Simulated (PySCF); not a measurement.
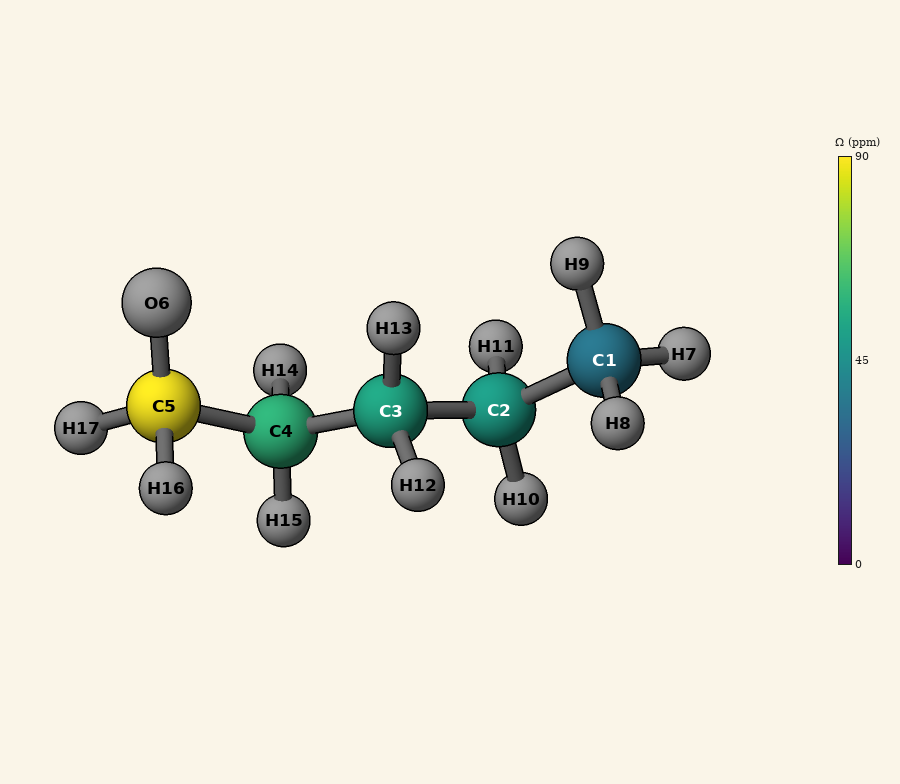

The C atoms are coloured by the span of their shielding tensor. Charge −1, singlet. Geometry: a distorted geometry made from a computed GFN2-xTB structure, not a minimum. Properties computed with GIAO PBE0/pcSseg-1 NMR shielding, non-relativistic, gas phase (PySCF 2.14.0). Principal shieldings σ11 ≤ σ22 ≤ σ33, span Ω = σ33 − σ11, skew κ = 3(σiso − σ22)/Ω.

Which C atom has the most anisotropic shielding?

Answer. C5, with a span of 89 ppm.

Give the shielding tensors of the C atoms.

```json
{"atom": "C1", "σ11": "138.5", "σ22": "155.1", "σ33": "174.0", "σiso": "155.9", "Ω": "35.6", "κ": "0.06"}
{"atom": "C2", "σ11": "121.1", "σ22": "137.5", "σ33": "171.5", "σiso": "143.4", "Ω": "50.4", "κ": "0.35"}
{"atom": "C3", "σ11": "117.7", "σ22": "125.4", "σ33": "171.2", "σiso": "138.1", "Ω": "53.5", "κ": "0.71"}
{"atom": "C4", "σ11": "109.2", "σ22": "121.9", "σ33": "168.1", "σiso": "133.0", "Ω": "59.0", "κ": "0.57"}
{"atom": "C5", "σ11": "65.3", "σ22": "84.0", "σ33": "154.4", "σiso": "101.3", "Ω": "89.1", "κ": "0.58"}
```

Shieldings and span in ppm.

Cost: the PBE0/pcSseg-1 NMR shielding run behind this (17 atoms in its input) took 24 s of wall time on one thread of Intel Xeon Platinum 8375C, with a peak memory of 0.73 GiB. The host was shared with other jobs, which can slow a run.
